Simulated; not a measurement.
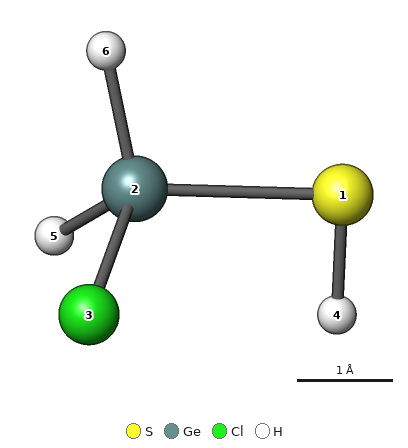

The input geometry (ball-and-stick view, seen at a tilt; atoms are numbered from 1 in the order of the input). Sticks mark near contacts. Bond lengths as drawn: Cl–Ge 2.19 Å, Ge–H 1.55 Å, Ge–S 2.24 Å and H–S 1.36 Å.

# Molecular dynamics, with input and output: GeH3SCl (part 1 of 5)

System: GeH3SCl.
Method: RKS revPBE-D4/def2-SVP.

It belongs to a series of runs on one base structure; here: dynamics from the start. Figures and captions count atoms from 1; the log counts them from 0 in places.

Input:
```yaml
crystal:
  periodic: [false, false, false]
  atoms:
    - { symbol: S, position_ang: [-1.178946, -1.356024, -0.086325] }
    - { symbol: Ge, position_ang: [0.4415, 0.14314, 0.276865] }
    - { symbol: Cl, position_ang: [-0.371721, 2.177189, 0.338257] }
    - { symbol: H, position_ang: [-1.357869, -0.975468, -1.382942] }
    - { symbol: H, position_ang: [1.488233, 0.130654, -0.864563] }
    - { symbol: H, position_ang: [1.020904, -0.183391, 1.672609] }
basis:
  gaussian: { orbitals: def2-SVP }
hamiltonian:
  xc: revpbe
  dispersion: d4
md:
  timestep: 0.5
  n_steps: 150
  ensemble: nvt_nose_hoover
  temperature: 300.0
  initial_velocities: maxwell_boltzmann
  seed: 462478
```

Run as:
```bash
dft run input.yaml --threads 1 --pin off --max-ram 2048MiB --backend cpu --events-out ev --progress --plain --runs-dir out
```

Output:
```
Engine: dft, aarch64-unknown-linux-gnu
Functional definition: revPBE
  parameter kappa = 1.245
  parameter beta = 0.06672455060314922
  exchange = pbe_x(kappa = kappa, mu = beta*pi^2/3)
  correlation = pbe_c(beta = beta)
925 factors; their error is unknown
mean field evaluation 1: about -79902.7937 eV, gradient 2.4e1 eV
mean field evaluation 2: about -79902.2077 eV, gradient 3.2e1 eV
mean field evaluation 4: about -79903.7787 eV, gradient 1.1e0 eV
mean field evaluation 8: about -79903.7224 eV, gradient 6.4e-2 eV
mean field -79903.72238152 eV, -2936.4076368327 hartree, gradient 6.7e-5 eV, S^2 0.000000; 0 other end points of the search recorded, 0 dependent functions left out
the calculation of the forces begins
reference -79903.72241839 eV, -2936.4076381875 hartree; 34, 34 occupied and 49, 49 virtual orbitals, 925 factors
md step     0: t =     0.00 fs  T =   300.0 K  F+E_penalty+E_count = -79904.08428651 eV  E_kin = 0.155112 eV  conserved = -79903.92917451 eV  (23 SCF iters)
these checks for a lower state are left out or cut short: starts, cluster_reference, orbital_swaps, neighbouring_geometries, increment
925 factors; their error is unknown
mean field evaluation 16: about -79903.7788 eV, gradient 6.8e-1 eV
mean field -79903.71978591 eV, -2936.4075414458 hartree, gradient 1.8e-5 eV, S^2 0.000000; 0 other end points of the search recorded, 0 dependent functions left out
the calculation of the forces begins
reference -79903.71982280 eV, -2936.4075428013 hartree; 34, 34 occupied and 49, 49 virtual orbitals, 925 factors
md step     1: t =     0.50 fs  T =   295.4 K  F+E_penalty+E_count = -79904.08190829 eV  E_kin = 0.152736 eV  conserved = -79903.92917266 eV  (24 SCF iters, 3 dispersion substeps)
[... from here on the SCF iterations and repeated set-up lines of each step are left out, up to the last step ...]
md step     2: t =     1.00 fs  T =   282.0 K  F+E_penalty+E_count = -79904.07493233 eV  E_kin = 0.145805 eV  conserved = -79903.92912706 eV  (24 SCF iters, 3 dispersion substeps)
md step     3: t =     1.50 fs  T =   261.3 K  F+E_penalty+E_count = -79904.06414977 eV  E_kin = 0.135111 eV  conserved = -79903.92903964 eV  (24 SCF iters, 3 dispersion substeps)
md step     4: t =     2.00 fs  T =   236.1 K  F+E_penalty+E_count = -79904.05099594 eV  E_kin = 0.122075 eV  conserved = -79903.92892263 eV  (24 SCF iters, 3 dispersion substeps)
md step     5: t =     2.50 fs  T =   210.0 K  F+E_penalty+E_count = -79904.03734863 eV  E_kin = 0.108555 eV  conserved = -79903.92879844 eV  (24 SCF iters, 3 dispersion substeps)
md step     6: t =     3.00 fs  T =   186.6 K  F+E_penalty+E_count = -79904.02517605 eV  E_kin = 0.096489 eV  conserved = -79903.92869497 eV  (24 SCF iters, 3 dispersion substeps)
md step     7: t =     3.50 fs  T =   169.2 K  F+E_penalty+E_count = -79904.01610808 eV  E_kin = 0.087484 eV  conserved = -79903.92863718 eV  (24 SCF iters, 3 dispersion substeps)
md step     8: t =     4.00 fs  T =   159.4 K  F+E_penalty+E_count = -79904.01105380 eV  E_kin = 0.082435 eV  conserved = -79903.92863868 eV  (24 SCF iters, 3 dispersion substeps)
md step     9: t =     4.50 fs  T =   157.3 K  F+E_penalty+E_count = -79904.00999263 eV  E_kin = 0.081324 eV  conserved = -79903.92869714 eV  (24 SCF iters, 3 dispersion substeps)
md step    10: t =     5.00 fs  T =   161.0 K  F+E_penalty+E_count = -79904.01201229 eV  E_kin = 0.083256 eV  conserved = -79903.92879455 eV  (24 SCF iters, 3 dispersion substeps)
md step    11: t =     5.50 fs  T =   167.7 K  F+E_penalty+E_count = -79904.01558025 eV  E_kin = 0.086727 eV  conserved = -79903.92890442 eV  (24 SCF iters, 3 dispersion substeps)
md step    12: t =     6.00 fs  T =   174.1 K  F+E_penalty+E_count = -79904.01894854 eV  E_kin = 0.090014 eV  conserved = -79903.92900043 eV  (24 SCF iters, 3 dispersion substeps)
md step    13: t =     6.50 fs  T =   177.1 K  F+E_penalty+E_count = -79904.02056075 eV  E_kin = 0.091580 eV  conserved = -79903.92906367 eV  (24 SCF iters, 3 dispersion substeps)
md step    14: t =     7.00 fs  T =   174.8 K  F+E_penalty+E_count = -79904.01935155 eV  E_kin = 0.090368 eV  conserved = -79903.92908605 eV  (24 SCF iters, 3 dispersion substeps)
md step    15: t =     7.50 fs  T =   166.2 K  F+E_penalty+E_count = -79904.01488610 eV  E_kin = 0.085940 eV  conserved = -79903.92906890 eV  (24 SCF iters, 3 dispersion substeps)
md step    16: t =     8.00 fs  T =   151.8 K  F+E_penalty+E_count = -79904.00734913 eV  E_kin = 0.078472 eV  conserved = -79903.92902085 eV  (24 SCF iters, 3 dispersion substeps)
md step    17: t =     8.50 fs  T =   132.7 K  F+E_penalty+E_count = -79903.99742446 eV  E_kin = 0.068636 eV  conserved = -79903.92895286 eV  (25 SCF iters, 3 dispersion substeps)
md step    18: t =     9.00 fs  T =   111.1 K  F+E_penalty+E_count = -79903.98612478 eV  E_kin = 0.057432 eV  conserved = -79903.92887645 eV  (25 SCF iters, 3 dispersion substeps)
md step    19: t =     9.50 fs  T =    89.0 K  F+E_penalty+E_count = -79903.97461425 eV  E_kin = 0.046012 eV  conserved = -79903.92880270 eV  (24 SCF iters, 3 dispersion substeps)
md step    20: t =    10.00 fs  T =    68.7 K  F+E_penalty+E_count = -79903.96404845 eV  E_kin = 0.035528 eV  conserved = -79903.92873638 eV  (25 SCF iters, 3 dispersion substeps)
md step    21: t =    10.50 fs  T =    52.2 K  F+E_penalty+E_count = -79903.95546225 eV  E_kin = 0.027007 eV  conserved = -79903.92868374 eV  (25 SCF iters, 3 dispersion substeps)
md step    22: t =    11.00 fs  T =    41.1 K  F+E_penalty+E_count = -79903.94968107 eV  E_kin = 0.021273 eV  conserved = -79903.92864787 eV  (21 SCF iters, 3 dispersion substeps)
md step    23: t =    11.50 fs  T =    36.5 K  F+E_penalty+E_count = -79903.94726971 eV  E_kin = 0.018889 eV  conserved = -79903.92863085 eV  (18 SCF iters, 3 dispersion substeps)
md step    24: t =    12.00 fs  T =    38.9 K  F+E_penalty+E_count = -79903.94850088 eV  E_kin = 0.020128 eV  conserved = -79903.92863300 eV  (18 SCF iters, 3 dispersion substeps)
md step    25: t =    12.50 fs  T =    48.3 K  F+E_penalty+E_count = -79903.95334158 eV  E_kin = 0.024961 eV  conserved = -79903.92865448 eV  (18 SCF iters, 3 dispersion substeps)
md step    26: t =    13.00 fs  T =    63.9 K  F+E_penalty+E_count = -79903.96145028 eV  E_kin = 0.033047 eV  conserved = -79903.92869522 eV  (21 SCF iters, 3 dispersion substeps)
md step    27: t =    13.50 fs  T =    84.6 K  F+E_penalty+E_count = -79903.97218587 eV  E_kin = 0.043750 eV  conserved = -79903.92875328 eV  (25 SCF iters, 3 dispersion substeps)
md step    28: t =    14.00 fs  T =   108.6 K  F+E_penalty+E_count = -79903.98463635 eV  E_kin = 0.056164 eV  conserved = -79903.92882455 eV  (25 SCF iters, 3 dispersion substeps)
md step    29: t =    14.50 fs  T =   133.8 K  F+E_penalty+E_count = -79903.99767785 eV  E_kin = 0.069171 eV  conserved = -79903.92890539 eV  (25 SCF iters, 3 dispersion substeps)
md step    30: t =    15.00 fs  T =   157.7 K  F+E_penalty+E_count = -79904.01006043 eV  E_kin = 0.081530 eV  conserved = -79903.92898670 eV  (25 SCF iters, 3 dispersion substeps)
md step    31: t =    15.50 fs  T =   178.0 K  F+E_penalty+E_count = -79904.02054393 eV  E_kin = 0.092011 eV  conserved = -79903.92905781 eV  (25 SCF iters, 3 dispersion substeps)
md step    32: t =    16.00 fs  T =   192.6 K  F+E_penalty+E_count = -79904.02806737 eV  E_kin = 0.099564 eV  conserved = -79903.92910626 eV  (25 SCF iters, 3 dispersion substeps)
md step    33: t =    16.50 fs  T =   200.2 K  F+E_penalty+E_count = -79904.03194174 eV  E_kin = 0.103508 eV  conserved = -79903.92912040 eV  (25 SCF iters, 3 dispersion substeps)
md step    34: t =    17.00 fs  T =   200.6 K  F+E_penalty+E_count = -79904.03202882 eV  E_kin = 0.103711 eV  conserved = -79903.92909206 eV  (25 SCF iters, 3 dispersion substeps)
md step    35: t =    17.50 fs  T =   194.8 K  F+E_penalty+E_count = -79904.02885726 eV  E_kin = 0.100699 eV  conserved = -79903.92902087 eV  (25 SCF iters, 3 dispersion substeps)
md step    36: t =    18.00 fs  T =   185.0 K  F+E_penalty+E_count = -79904.02361613 eV  E_kin = 0.095648 eV  conserved = -79903.92891696 eV  (25 SCF iters, 3 dispersion substeps)
md step    37: t =    18.50 fs  T =   174.5 K  F+E_penalty+E_count = -79904.01798486 eV  E_kin = 0.090216 eV  conserved = -79903.92880162 eV  (25 SCF iters, 3 dispersion substeps)
md step    38: t =    19.00 fs  T =   166.7 K  F+E_penalty+E_count = -79904.01379899 eV  E_kin = 0.086210 eV  conserved = -79903.92870277 eV  (25 SCF iters, 3 dispersion substeps)
md step    39: t =    19.50 fs  T =   164.7 K  F+E_penalty+E_count = -79904.01261825 eV  E_kin = 0.085166 eV  conserved = -79903.92864716 eV  (25 SCF iters, 3 dispersion substeps)
md step    40: t =    20.00 fs  T =   170.1 K  F+E_penalty+E_count = -79904.01531758 eV  E_kin = 0.087946 eV  conserved = -79903.92865116 eV  (24 SCF iters, 3 dispersion substeps)
md step    41: t =    20.50 fs  T =   182.8 K  F+E_penalty+E_count = -79904.02183773 eV  E_kin = 0.094493 eV  conserved = -79903.92871462 eV  (24 SCF iters, 3 dispersion substeps)
md step    42: t =    21.00 fs  T =   200.8 K  F+E_penalty+E_count = -79904.03118597 eV  E_kin = 0.103835 eV  conserved = -79903.92882106 eV  (24 SCF iters, 3 dispersion substeps)
md step    43: t =    21.50 fs  T =   221.1 K  F+E_penalty+E_count = -79904.04168578 eV  E_kin = 0.114324 eV  conserved = -79903.92894370 eV  (24 SCF iters, 3 dispersion substeps)
md step    44: t =    22.00 fs  T =   239.9 K  F+E_penalty+E_count = -79904.05138550 eV  E_kin = 0.124038 eV  conserved = -79903.92905461 eV  (24 SCF iters, 3 dispersion substeps)
md step    45: t =    22.50 fs  T =   253.8 K  F+E_penalty+E_count = -79904.05849021 eV  E_kin = 0.131199 eV  conserved = -79903.92913257 eV  (24 SCF iters, 3 dispersion substeps)
md step    46: t =    23.00 fs  T =   260.2 K  F+E_penalty+E_count = -79904.06169718 eV  E_kin = 0.134513 eV  conserved = -79903.92916705 eV  (24 SCF iters, 3 dispersion substeps)
md step    47: t =    23.50 fs  T =   257.9 K  F+E_penalty+E_count = -79904.06037167 eV  E_kin = 0.133340 eV  conserved = -79903.92915798 eV  (24 SCF iters, 3 dispersion substeps)
md step    48: t =    24.00 fs  T =   247.0 K  F+E_penalty+E_count = -79904.05456205 eV  E_kin = 0.127717 eV  conserved = -79903.92911284 eV  (24 SCF iters, 3 dispersion substeps)
md step    49: t =    24.50 fs  T =   228.7 K  F+E_penalty+E_count = -79904.04489501 eV  E_kin = 0.118254 eV  conserved = -79903.92904277 eV  (24 SCF iters, 3 dispersion substeps)
md step    50: t =    25.00 fs  T =   205.0 K  F+E_penalty+E_count = -79904.03240671 eV  E_kin = 0.105972 eV  conserved = -79903.92895985 eV  (24 SCF iters, 3 dispersion substeps)
md step    51: t =    25.50 fs  T =   178.2 K  F+E_penalty+E_count = -79904.01835616 eV  E_kin = 0.092118 eV  conserved = -79903.92887477 eV  (24 SCF iters, 3 dispersion substeps)
md step    52: t =    26.00 fs  T =   150.8 K  F+E_penalty+E_count = -79904.00405561 eV  E_kin = 0.077992 eV  conserved = -79903.92879731 eV  (24 SCF iters, 3 dispersion substeps)
md step    53: t =    26.50 fs  T =   125.4 K  F+E_penalty+E_count = -79903.99072617 eV  E_kin = 0.064812 eV  conserved = -79903.92873161 eV  (26 SCF iters, 3 dispersion substeps)
md step    54: t =    27.00 fs  T =   103.7 K  F+E_penalty+E_count = -79903.97939937 eV  E_kin = 0.053605 eV  conserved = -79903.92868311 eV  (25 SCF iters, 3 dispersion substeps)
md step    55: t =    27.50 fs  T =    87.3 K  F+E_penalty+E_count = -79903.97083982 eV  E_kin = 0.045135 eV  conserved = -79903.92865442 eV  (25 SCF iters, 3 dispersion substeps)
md step    56: t =    28.00 fs  T =    77.1 K  F+E_penalty+E_count = -79903.96550105 eV  E_kin = 0.039857 eV  conserved = -79903.92864708 eV  (24 SCF iters, 3 dispersion substeps)
md step    57: t =    28.50 fs  T =    73.3 K  F+E_penalty+E_count = -79903.96350158 eV  E_kin = 0.037895 eV  conserved = -79903.92866125 eV  (25 SCF iters, 3 dispersion substeps)
md step    58: t =    29.00 fs  T =    75.5 K  F+E_penalty+E_count = -79903.96462101 eV  E_kin = 0.039031 eV  conserved = -79903.92869600 eV  (25 SCF iters, 3 dispersion substeps)
md step    59: t =    29.50 fs  T =    82.6 K  F+E_penalty+E_count = -79903.96831540 eV  E_kin = 0.042729 eV  conserved = -79903.92874896 eV  (25 SCF iters, 3 dispersion substeps)
md step    60: t =    30.00 fs  T =    93.2 K  F+E_penalty+E_count = -79903.97375472 eV  E_kin = 0.048167 eV  conserved = -79903.92881519 eV  (25 SCF iters, 3 dispersion substeps)
md step    61: t =    30.50 fs  T =   105.0 K  F+E_penalty+E_count = -79903.97989384 eV  E_kin = 0.054306 eV  conserved = -79903.92889052 eV  (25 SCF iters, 3 dispersion substeps)
md step    62: t =    31.00 fs  T =   116.0 K  F+E_penalty+E_count = -79903.98556862 eV  E_kin = 0.059992 eV  conserved = -79903.92896542 eV  (25 SCF iters, 3 dispersion substeps)
md step    63: t =    31.50 fs  T =   124.0 K  F+E_penalty+E_count = -79903.98963916 eV  E_kin = 0.064094 eV  conserved = -79903.92902892 eV  (25 SCF iters, 3 dispersion substeps)
md step    64: t =    32.00 fs  T =   127.0 K  F+E_penalty+E_count = -79903.99116333 eV  E_kin = 0.065680 eV  conserved = -79903.92906861 eV  (25 SCF iters, 3 dispersion substeps)
md step    65: t =    32.50 fs  T =   124.2 K  F+E_penalty+E_count = -79903.98958949 eV  E_kin = 0.064205 eV  conserved = -79903.92907295 eV  (25 SCF iters, 3 dispersion substeps)
md step    66: t =    33.00 fs  T =   115.4 K  F+E_penalty+E_count = -79903.98493313 eV  E_kin = 0.059688 eV  conserved = -79903.92903413 eV  (26 SCF iters, 3 dispersion substeps)
md step    67: t =    33.50 fs  T =   102.2 K  F+E_penalty+E_count = -79903.97788763 eV  E_kin = 0.052818 eV  conserved = -79903.92895234 eV  (25 SCF iters, 3 dispersion substeps)
md step    68: t =    34.00 fs  T =    86.9 K  F+E_penalty+E_count = -79903.96980897 eV  E_kin = 0.044935 eV  conserved = -79903.92883865 eV  (25 SCF iters, 3 dispersion substeps)
md step    69: t =    34.50 fs  T =    73.2 K  F+E_penalty+E_count = -79903.96253062 eV  E_kin = 0.037852 eV  conserved = -79903.92871560 eV  (25 SCF iters, 3 dispersion substeps)
md step    70: t =    35.00 fs  T =    64.8 K  F+E_penalty+E_count = -79903.95800869 eV  E_kin = 0.033496 eV  conserved = -79903.92861269 eV  (25 SCF iters, 3 dispersion substeps)
md step    71: t =    35.50 fs  T =    64.7 K  F+E_penalty+E_count = -79903.95786610 eV  E_kin = 0.033469 eV  conserved = -79903.92855784 eV  (21 SCF iters, 3 dispersion substeps)
md step    72: t =    36.00 fs  T =    74.7 K  F+E_penalty+E_count = -79903.96296488 eV  E_kin = 0.038625 eV  conserved = -79903.92856774 eV  (21 SCF iters, 3 dispersion substeps)
md step    73: t =    36.50 fs  T =    94.4 K  F+E_penalty+E_count = -79903.97315140 eV  E_kin = 0.048821 eV  conserved = -79903.92864141 eV  (25 SCF iters, 3 dispersion substeps)
md step    74: t =    37.00 fs  T =   121.7 K  F+E_penalty+E_count = -79903.98726946 eV  E_kin = 0.062928 eV  conserved = -79903.92876049 eV  (25 SCF iters, 3 dispersion substeps)
md step    75: t =    37.50 fs  T =   153.0 K  F+E_penalty+E_count = -79904.00343830 eV  E_kin = 0.079101 eV  conserved = -79903.92889593 eV  (25 SCF iters, 3 dispersion substeps)
md step    76: t =    38.00 fs  T =   184.1 K  F+E_penalty+E_count = -79904.01949532 eV  E_kin = 0.095210 eV  conserved = -79903.92901797 eV  (25 SCF iters, 3 dispersion substeps)
md step    77: t =    38.50 fs  T =   211.4 K  F+E_penalty+E_count = -79904.03345628 eV  E_kin = 0.109291 eV  conserved = -79903.92910460 eV  (25 SCF iters, 3 dispersion substeps)
md step    78: t =    39.00 fs  T =   231.9 K  F+E_penalty+E_count = -79904.04386472 eV  E_kin = 0.119892 eV  conserved = -79903.92914558 eV  (24 SCF iters, 3 dispersion substeps)
md step    79: t =    39.50 fs  T =   244.2 K  F+E_penalty+E_count = -79904.04996512 eV  E_kin = 0.126249 eV  conserved = -79903.92914182 eV  (24 SCF iters, 3 dispersion substeps)
md step    80: t =    40.00 fs  T =   248.1 K  F+E_penalty+E_count = -79904.05170388 eV  E_kin = 0.128290 eV  conserved = -79903.92910225 eV  (24 SCF iters, 3 dispersion substeps)
md step    81: t =    40.50 fs  T =   244.7 K  F+E_penalty+E_count = -79904.04960503 eV  E_kin = 0.126519 eV  conserved = -79903.92903902 eV  (25 SCF iters, 3 dispersion substeps)
md step    82: t =    41.00 fs  T =   235.6 K  F+E_penalty+E_count = -79904.04458539 eV  E_kin = 0.121834 eV  conserved = -79903.92896461 eV  (25 SCF iters, 3 dispersion substeps)
md step    83: t =    41.50 fs  T =   223.1 K  F+E_penalty+E_count = -79904.03776112 eV  E_kin = 0.115333 eV  conserved = -79903.92889109 eV  (25 SCF iters, 3 dispersion substeps)
md step    84: t =    42.00 fs  T =   209.2 K  F+E_penalty+E_count = -79904.03027315 eV  E_kin = 0.108149 eV  conserved = -79903.92882383 eV  (25 SCF iters, 3 dispersion substeps)
md step    85: t =    42.50 fs  T =   196.0 K  F+E_penalty+E_count = -79904.02316492 eV  E_kin = 0.101320 eV  conserved = -79903.92876916 eV  (25 SCF iters, 3 dispersion substeps)
md step    86: t =    43.00 fs  T =   185.1 K  F+E_penalty+E_count = -79904.01728949 eV  E_kin = 0.095696 eV  conserved = -79903.92873073 eV  (24 SCF iters, 3 dispersion substeps)
md step    87: t =    43.50 fs  T =   177.7 K  F+E_penalty+E_count = -79904.01325508 eV  E_kin = 0.091888 eV  conserved = -79903.92870954 eV  (24 SCF iters, 3 dispersion substeps)
md step    88: t =    44.00 fs  T =   174.5 K  F+E_penalty+E_count = -79904.01139785 eV  E_kin = 0.090235 eV  conserved = -79903.92870663 eV  (25 SCF iters, 3 dispersion substeps)
md step    89: t =    44.50 fs  T =   175.6 K  F+E_penalty+E_count = -79904.01176714 eV  E_kin = 0.090791 eV  conserved = -79903.92872200 eV  (25 SCF iters, 3 dispersion substeps)
md step    90: t =    45.00 fs  T =   180.5 K  F+E_penalty+E_count = -79904.01412379 eV  E_kin = 0.093323 eV  conserved = -79903.92875475 eV  (25 SCF iters, 3 dispersion substeps)
md step    91: t =    45.50 fs  T =   188.2 K  F+E_penalty+E_count = -79904.01795030 eV  E_kin = 0.097318 eV  conserved = -79903.92880400 eV  (25 SCF iters, 3 dispersion substeps)
md step    92: t =    46.00 fs  T =   197.3 K  F+E_penalty+E_count = -79904.02247415 eV  E_kin = 0.102009 eV  conserved = -79903.92886657 eV  (25 SCF iters, 3 dispersion substeps)
md step    93: t =    46.50 fs  T =   205.8 K  F+E_penalty+E_count = -79904.02671655 eV  E_kin = 0.106425 eV  conserved = -79903.92893632 eV  (25 SCF iters, 3 dispersion substeps)
md step    94: t =    47.00 fs  T =   211.7 K  F+E_penalty+E_count = -79904.02957990 eV  E_kin = 0.109470 eV  conserved = -79903.92900813 eV  (25 SCF iters, 3 dispersion substeps)
```

Timing: the revPBE-D4/def2-SVP dynamics run behind this (6 atoms in its input) took 4.2 min of wall time on one thread of Arm Neoverse V2, with a peak memory of 0.12 GiB. The host was shared, and the program was a development build.
